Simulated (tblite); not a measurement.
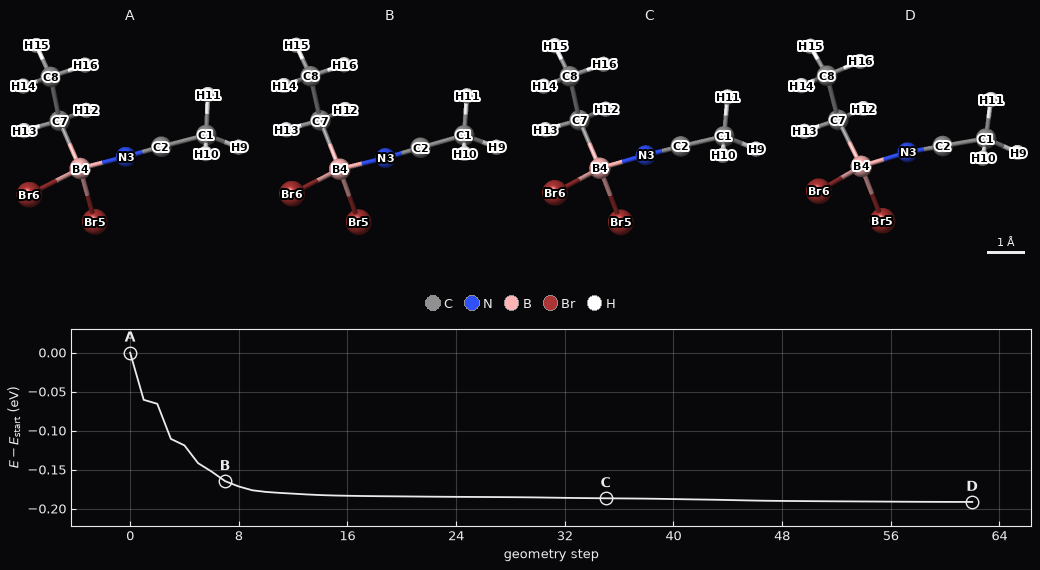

Frames of a relaxation of C₄H₈BBr₂N, marked on the history of the run. A ball-and-stick model, seen at a tilt.

Theory: tblite 0.8.0, GFN2-xTB geometry optimisation, gas phase. 

Q: What happens along the run?

A: The energy falls by 0.191 eV in 62 geometry steps. The atom that moves furthest after the best rigid fit is Br6 (0.34 Å). By element the largest moves are Br 0.34 Å, H 0.18 Å, N 0.14 Å, C 0.13 Å, B 0.07 Å. Near-neighbour distances that change, for instance: C1–C2 1.466 → 1.416 Å, C1–H11 1.115 → 1.091 Å, C1–H9 1.106 → 1.091 Å, C1–H10 1.104 → 1.092 Å. Bond angles that change, for instance: N3–B4–Br6 108.9° → 103.1°, C2–N3–B4 178.2° → 172.8°, N3–B4–Br5 109.0° → 103.6°. From step 0 to 7: Br6 moves most (0.11 Å), energy −0.165 eV. From step 7 to 35: Br6 moves most (0.11 Å), energy −0.022 eV. From step 35 to 62: H atoms move most (0.14 Å), energy −0.005 eV.

Time and hardware: the GFN2-xTB geometry optimisation behind this (16 atoms in its input) took 0.84 s (wall time) on one thread of Arm Neoverse N1, with a peak memory of 0.18 GiB. The host was shared with other jobs, which can slow a run.
